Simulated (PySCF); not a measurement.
# C4H8O (SMILES CC[C@H]1CO1): what the fields show

```xyz
13

C     1.5699    0.6112    0.1332
C     0.4685    0.0478   -0.7520
C    -0.5421   -0.7540    0.0207
C    -1.7787   -0.1601    0.5316
O    -1.7832   -0.9982   -0.6033
H     2.3110    1.1694   -0.4575
H     1.1621    1.2966    0.8926
H     2.1078   -0.1890    0.6661
H     0.9018   -0.5980   -1.5346
H    -0.0640    0.8555   -1.2798
H    -0.1344   -1.6189    0.5672
H    -1.9800    0.9027    0.3404
H    -2.2554   -0.5690    1.4320
```

Geometry: PBE0-D3(BJ)/def2-SVP.

All numbers below come from PySCF, DFT single point, gas phase, functional wB97X.

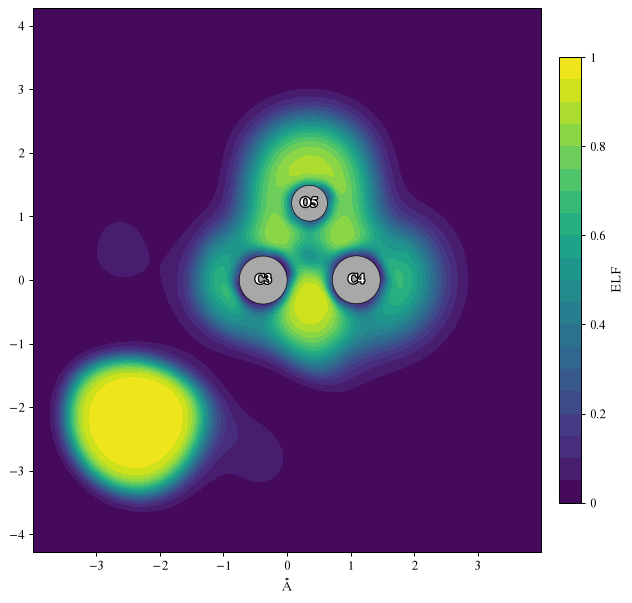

Figure 1. Electron localisation function on the plane of atoms C3, O5 and C4. Grey discs cover the atomic cores.

Q: Interpret the plot.

A: Atoms in the plane: C and O.
C–O (1.41 Å): the ELF peaks at about 0.80 between the atoms: a shared but strongly polarised pair.
C–C (1.46 Å): the ELF peaks at about 0.85 between the atoms (a covalent bond).
The ELF also peaks beside O5, away from the bonds: lone-pair regions.

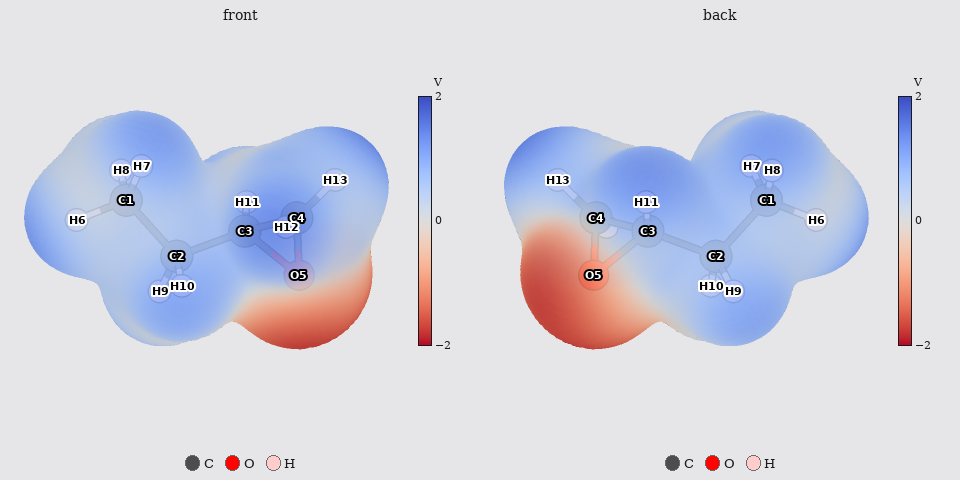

Figure 2. The molecular electrostatic potential painted on the density surface at 0.004 e/bohr³, seen from the front and from behind; red is negative and blue positive.

Q: Where is the surface potential most negative and most positive?

A: The most negative region (about −1.7 V) lies over O5, the most positive (about +1.3 V) over H12 and H13. O5 is a likely acceptor of a hydrogen bond.

Q: How polar is the molecule by this calculation?

A: Its dipole moment is 1.98 D.

The PySCF run behind this (13 atoms in its input) took 14 s of wall time on one thread of Arm Neoverse V1, with a peak memory of 0.72 GiB. The host was shared with other jobs, which can slow a run.
